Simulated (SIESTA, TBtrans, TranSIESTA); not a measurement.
# 2 layers of Ta in Cu(111), on the host's in-plane sites (relaxed at zero bias, lead layers held): electron transport, part 4 of 4

A study of how the conductance of 2 layers of Ta in Cu(111), on the host's in-plane sites (relaxed at zero bias, lead layers held) changes with the level of theory. The current runs along the third cell vector; the first and last atoms are layers of the leads.

SIESTA 5.4.2, TranSIESTA 5.4.2 and TBtrans 5.4.2; PBE, numerical atomic orbitals (DZP), PseudoDojo norm-conserving files converted to PSML; other levels are named step by step (the session's first sound run).

So far, conductance (G₀): step 6 (transmission at zero bias) 0.367; step 8 (case basis SZP, periodic cell) 0.331; step 10 (LDA PseudoDojo norm-conserving, case functional LDA, periodic …) 0.376. Also open channels of the lead: step 6 0.802; step 8 0.802.

In doubt: a PseudoDojo file used here is known to give poor structures and forces (step 12), which bears on pressures, cells, forces and phonons.

### Step 12. Transmission at zero bias

This step: PBE, numerical atomic orbitals (DZP), PseudoDojo norm-conserving files converted to PSML; Hamiltonian of the periodic cell between leads' self-energies (TBtrans 5.4.2).

Input file TBT.fdf:

```
TS.Voltage 0 eV
TBT.HS DEV.TSHS
%block TBT.k
  40 0 0 0.0
  0 40 0 0.0
  0 0 1 0.0
%endblock TBT.k
%block TBT.Contour.line
  from -0.62 eV to 0.62 eV
  delta 0.04 eV
  method mid-rule
%endblock TBT.Contour.line
TBT.T.Bulk true
TBT.DOS.Gf true
TBT.T.Eig 0
TBT.Elecs.Eta 0.0001 eV
%include DEV.fdf
```

Run with:

```console
OMP_NUM_THREADS=1 mpirun -n 4 tbtrans TBT.fdf > dense.tbt0.out
```

Output:

```text
[set-up: chosen lines alone; mixer, timer, moment and ruler lines and repeats of a warning are left out throughout]
                           *  WELCOME TO TBtrans  *
reinit: Reading from file TBT.fdf
reinit: System Label: DEV
tbt: Number of transport k-points = 802
tbt: Electronic temperature (reference)             =  300.0000 K
tbt: No applied bias
tbt:           >> Electrodes <<
tbt: >> Left
tbt:   Chemical shift                               =    0.000000 eV
tbt:   Electronic temperature                       =  300.000000 K
[...]
tbt:   Electronic temperature                       =  300.000000 K
tbt:   Electrode self-energy imaginary Eta          =  0.1000E-03 eV
ts:              >> TBtrans contour <<
 Left principal cell is perfect!
 Right principal cell is perfect!
Region (9): [A]-device
  [ 4 -- 12 ]
  [ 1 -- 3 ]
  [ 4 -- 5 ]
  [ 13 -- 15 ]
  [ 10 -- 12 ]
Region (4): [TRI] device region
tbt: [memory] sum of electrode and sparse: 5.242 MB
tbt: Estimated file size of DEV.TBT.nc: 27.344 MB
[...]
Currents (ensure entire Fermi function window):
Left -> Right, V [V] / I [A]:  0.00000     V /  0.00000     A
Left -> Right, V [V] / P [W]:  0.00000     V /  0.00000     W
```

Wall time 2.2 min (4 MPI ranks of Arm Neoverse V2, shared host); peak memory 0.26 GiB.

One spin. Table of transmission by energy, zero at the Fermi level:

```
energy (eV)  transmission
     -0.600         0.273
     -0.520         0.308
     -0.400         0.311
     -0.320         0.331
     -0.240         0.352
     -0.120         0.368
     -0.080         0.379
     -0.040         0.363
      0.000         0.354
      0.040         0.345
      0.120         0.346
      0.200         0.360
      0.240         0.355
      0.320         0.349
      0.400         0.352
      0.480         0.363
      0.520         0.363
      0.600         0.358
```

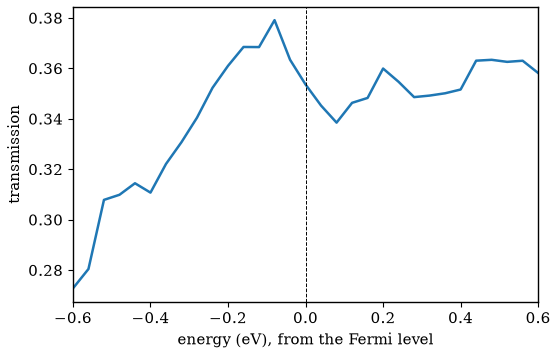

Transmission against energy.

The conductance is 0.355 G0, 3.3 % under that of the case periodic cell. The layers next to the electrodes carry up to 5.6 times the density of states of their neighbours, as a mean over the energy window, which a clean join to the bulk electrodes would not give, so these densities of states aren't the junction's own. In two junctions of this kind that were run again with their own Hamiltonian in the electrode layers, the excess vanished and the conductance moved by 4 and 5 % (one of them with a smaller broadening too); single k-points can move more. Per area that is a resistance of 0.00209 Ω µm², or 1.15 fΩ m² once the contact resistance of the lead's 0.7864 channels (thermal mean) is taken off.

### Step 13. The ladder of levels

This step: transmission of one junction over levels of basis, functional and code, with cost (SIESTA post-processed).

The levels are set side by side. They share one geometry, unless a row names other leads, so they differ by the settings that each row names.

Times from shared hosts; unsound rungs are left out. Ladder, by row:

```
                                 level  program  T at E_F, sum over listed spins  conductance (G0)  r.m.s. of T(E) from the first row  core-minutes, all zero-bias steps
                         periodic cell  TBtrans                           0.3701            0.3669                                  0                               9.76
              basis SZP, periodic cell  TBtrans                           0.3265            0.3305                            0.05687                               4.23
         functional LDA, periodic cell  TBtrans                           0.3788            0.3761                            0.01245                               9.17
periodic cell, transverse k mesh 40×40  TBtrans                           0.3536            0.3548                            0.02794                              16.19
```

1e-10 stands for smaller values and for energies where a level's lead has no channel. Transmission against energy, zero at the Fermi level:

```
energy (eV)  periodic cell  basis SZP, periodic cell  functional LDA, periodic cell  periodic cell, transverse k mesh …
     -0.600          0.262                     0.255                          0.264                               0.273
     -0.520          0.287                     0.247                          0.287                               0.308
     -0.400          0.316                     0.305                          0.332                               0.311
     -0.360          0.326                     0.306                          0.332                               0.322
     -0.320          0.327                     0.292                          0.329                               0.331
     -0.200          0.391                     0.289                          0.398                               0.361
     -0.160          0.401                     0.305                          0.430                               0.368
     -0.120          0.397                     0.329                          0.429                               0.368
     -0.080          0.418                     0.374                          0.421                               0.379
      0.000          0.370                     0.327                          0.379                               0.354
      0.120          0.329                     0.283                          0.328                               0.346
      0.200          0.336                     0.264                          0.331                               0.360
      0.280          0.355                     0.265                          0.339                               0.349
      0.320          0.349                     0.253                          0.351                               0.349
      0.400          0.313                     0.263                          0.327                               0.352
      0.440          0.333                     0.261                          0.325                               0.363
      0.480          0.305                     0.271                          0.305                               0.363
      0.600          0.308                     0.267                          0.287                               0.358
```

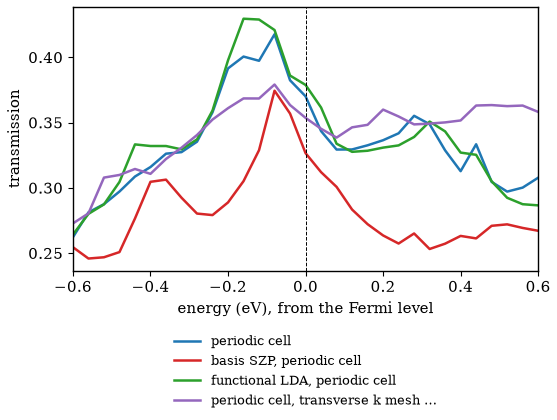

Transmission against energy.

### Step 14. Outcome

| Property | Result |
| --- | --- |
| conductance, periodic cell | 0.367 G₀ |
| conductance, basis SZP, periodic cell | 0.331 G₀ |
| conductance, functional LDA, periodic cell | 0.376 G₀ |
| conductance, periodic cell, transverse k mesh 40×40 | 0.355 G₀ |
| largest force component left on a free atom in the relaxation shown, at its settings | 0.0487 eV/Å |

**Reading.** The conductance is 0.367 G0 by periodic cell and spans 0.331 (basis SZP, periodic cell) to 0.376 G0 (functional LDA, periodic cell) over the 4 levels of the ladder counted here; side tests aren't counted. So the choice hardly matters here. In the case periodic cell the junction passes 46 % of what the lead's channels allow. Among rungs that give a conductance the cost spans 4.2 to 16 core-minutes on shared hosts, where costs within about 30 % count as alike and the number of cycles enters too; among the ladder's rungs the cheapest within 10 % of the conductance by periodic cell is basis SZP, periodic cell, a match at the Fermi level that need not hold over the whole curve. T(E) is not on one transverse mesh throughout (20×20 and 40×40), so differences between cases hold the meshes' errors too. The join to the bulk electrodes is poor in 4 of the transmission runs shown, as the density of states beside them shows, so differences of a few per cent between cases aren't significant. The film keeps the host's in-plane lattice and layer stacking, a strained phase that need not be stable. fcc stacking is not the stable structure of Ta, so the film is a hypothetical or metastable phase. Spin-orbit coupling is left out. Of the session's 16 records, 4 are not shown: repeated electrode runs and relaxations, cycles of the same form as earlier ones, some side tests of settings, or summaries that rest on unsound runs.

[Logs are printed without paths, hosts, clocks, repeated set-up lines and the standing remarks that a program may print on its own settings, such as how far it seeks lower states.]

[Hosts, paths, dates, database ids (printed as entryN), source tags and the programs' standing remarks are cut or masked in the printed files.]

[The hand estimate by Mott's formula is printed only where it lies within 25 % of the full integral.]
